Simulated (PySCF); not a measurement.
## NMR shielding calculation, with input and output: C7H13NO

C7H13NO, computed with GIAO B97-2/6-31G* NMR shielding, non-relativistic, gas phase (PySCF 2.14.0).

The geometry comes from this level: GFN2-xTB. Figures and captions count atoms from 1; the log counts them from 0 in places.

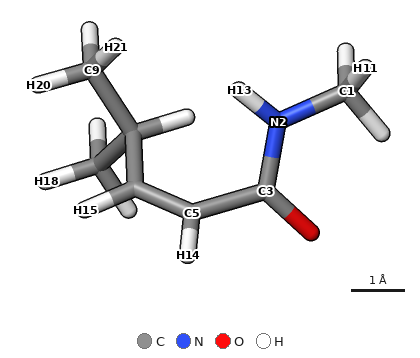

*The structure as given in the input (stick view, seen at a tilt; atoms are numbered from 1 in the order of the input).*

Input
```
{"job": {"xc": "B97-2", "basis": "6-31G*", "kind": "nmr", "pop": false}, "charge": 0, "multiplicity": 1}
C      2.778021    -0.633607    -1.631251
N      1.755448     0.159895    -0.996702
C      1.832218     0.544382     0.301828
O      2.761371     0.246736     1.024724
C      0.694864     1.389935     0.762213
C     -0.588895     1.060005     0.727976
C     -1.174634    -0.223091     0.218533
C     -1.954717    -0.898572     1.349085
C     -2.100313     0.058236    -0.968060
H      3.532332    -0.848613    -0.875748
H      3.238792    -0.089004    -2.458048
H      2.364193    -1.571611    -2.007350
H      0.979914     0.472641    -1.557613
H      1.008269     2.312657     1.231395
H     -1.319248     1.749464     1.135184
H     -0.373936    -0.897133    -0.098592
H     -2.379758    -1.839071     1.005801
H     -2.764959    -0.257205     1.689921
H     -1.297203    -1.102051     2.190951
H     -2.909891     0.719465    -0.666245
H     -1.558800     0.534446    -1.783455
H     -2.533478    -0.868519    -1.337212
```

The first line tells a small driver script what to run in PySCF; the rest is the geometry in Å.

Machine: 1 CPU thread, shared host.

Run as:
```bash
OMP_NUM_THREADS=1 python <driver script> task.json out
```

Log
```
coarse grid: 17816 points
cycle   1  E = -404.2961555607  dE =  1.163e+00  |g| = 9.023e-01  |ddm| = 4.219e+00
cycle   2  E = -403.6487169885  dE =  6.474e-01  |g| = 1.955e+00  |ddm| = 3.012e+00
cycle   3  E = -404.4563151264  dE = -8.076e-01  |g| = 2.836e-01  |ddm| = 2.431e+00
cycle   4  E = -404.4746847868  dE = -1.837e-02  |g| = 8.949e-02  |ddm| = 3.618e-01
cycle   5  E = -404.4761443654  dE = -1.460e-03  |g| = 3.972e-02  |ddm| = 9.838e-02
cycle   6  E = -404.4765143433  dE = -3.700e-04  |g| = 8.084e-03  |ddm| = 4.039e-02
cycle   7  E = -404.4765284527  dE = -1.411e-05  |g| = 3.420e-03  |ddm| = 9.246e-03
cycle   8  E = -404.4765311082  dE = -2.655e-06  |g| = 6.790e-04  |ddm| = 3.225e-03
final grid: 170496 points
cycle   9  E = -404.3933819522  dE = -5.095e-05  |g| = 6.442e-03  |ddm| = 3.077e-02
cycle  10  E = -404.3933601487  dE =  2.180e-05  |g| = 1.209e-02  |ddm| = 1.618e-02
cycle  11  E = -404.3933910508  dE = -3.090e-05  |g| = 1.578e-03  |ddm| = 1.161e-02
cycle  12  E = -404.3933916101  dE = -5.593e-07  |g| = 2.031e-04  |ddm| = 1.512e-03
cycle  13  E = -404.3933916147  dE = -4.598e-09  |g| = 1.539e-04  |ddm| = 3.709e-04
cycle  14  E = -404.3933916207  dE = -5.969e-09  |g| = 3.668e-05  |ddm| = 1.663e-04
cycle  15  E = -404.3933916210  dE = -3.017e-10  |g| = 9.726e-06  |ddm| = 3.562e-05
```

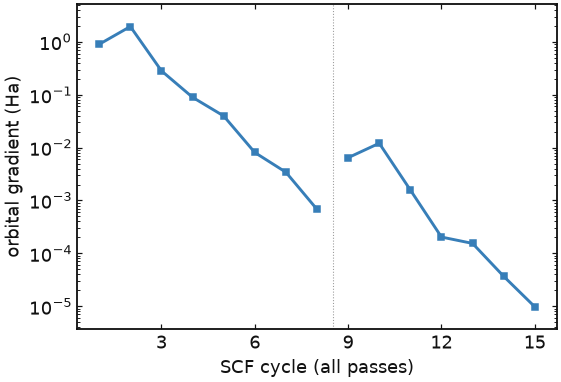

*Convergence of the self-consistent field: orbital gradient against the SCF cycle. The dotted line marks the change from a coarse to the final integration grid.*

The first 8 cycles use a coarse grid, the final grid takes over at cycle 9, and the field converges after 15 cycles in all.

```
converged SCF energy = -404.3933916210

GIAO shielding tensors (ppm)
atom      isotropic    diamagn.    paramagn.     s11        s22        s33       span
  0 C      170.443     244.019     -73.576    144.373    172.230    194.727     50.354
  1 N      157.308     330.186    -172.878     80.901    173.913    217.110    136.209
  2 C       43.071     247.574    -204.503    -35.224     55.929    108.509    143.733
  3 O      -18.100     396.962    -415.062   -308.438   -124.872    379.010    687.448
  4 C       76.330     258.532    -182.202    -11.222     88.395    151.817    163.039
  5 C       61.606     255.217    -193.611    -41.049     70.577    155.291    196.340
  6 C      164.418     246.412     -81.995    156.412    167.085    169.755     13.343
  7 C      171.868     248.705     -76.837    159.711    163.073    192.819     33.108
  8 C      172.035     249.633     -77.599    158.002    166.006    192.095     34.093
  9 H       28.284      28.817      -0.533     24.091     28.350     32.410      8.319
 10 H       30.235      27.724       2.511     24.982     28.465     37.257     12.275
 11 H       30.177      29.512       0.666     24.509     29.582     36.441     11.932
 12 H       28.218      35.848      -7.630     21.844     30.649     32.160     10.316
 13 H       26.777      29.654      -2.877     25.395     26.113     28.824      3.429
 14 H       26.808      31.836      -5.028     24.354     26.153     29.918      5.565
 15 H       29.477      35.241      -5.764     25.665     27.238     35.528      9.863
 16 H       31.375      31.033       0.342     27.541     29.106     37.478      9.936
 17 H       31.672      31.293       0.378     28.511     29.751     36.753      8.242
 18 H       31.271      30.870       0.400     26.731     29.862     37.219     10.488
 19 H       31.534      31.701      -0.167     28.275     29.790     36.537      8.262
 20 H       31.564      32.089      -0.525     27.009     30.647     37.037     10.027
 21 H       31.281      31.519      -0.238     27.756     28.799     37.287      9.531
```

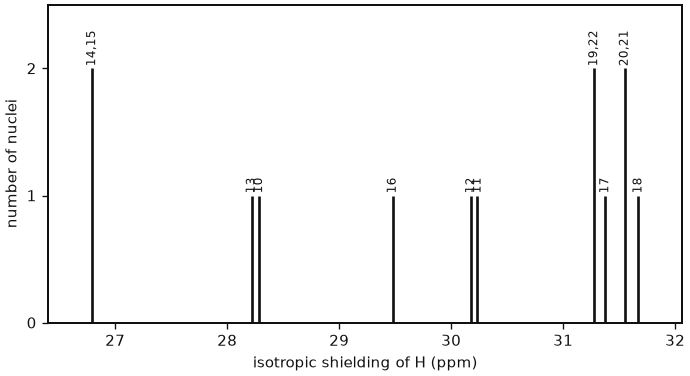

*Isotropic shieldings of the hydrogen nuclei in this fixed geometry, labelled by atom number; shielding grows to the right, so chemical shift grows to the left.*

The least shielded is H14 (26.8 ppm), the most shielded H18 (31.7 ppm).

Results in brief

```json
{"quantity": "outcome", "value": "converged"}
{"quantity": "total energy", "value": "−404.393392 hartree"}
{"quantity": "HOMO", "value": "−6.54 eV"}
{"quantity": "LUMO", "value": "−0.01 eV"}
{"quantity": "dipole moment", "value": "3.85 D"}
{"quantity": "isotropic shielding, C", "value": "43.1 to 172.0 ppm"}
{"quantity": "isotropic shielding, N", "value": "157.3 ppm"}
{"quantity": "isotropic shielding, O", "value": "−18.1 ppm"}
{"quantity": "isotropic shielding, H", "value": "26.8 to 31.7 ppm"}
{"quantity": "wall time", "value": "24 s"}
{"quantity": "peak memory", "value": "0.78 GiB"}
```

Hardware: one thread of Intel Xeon Platinum 8375C. The machine was shared with other jobs.
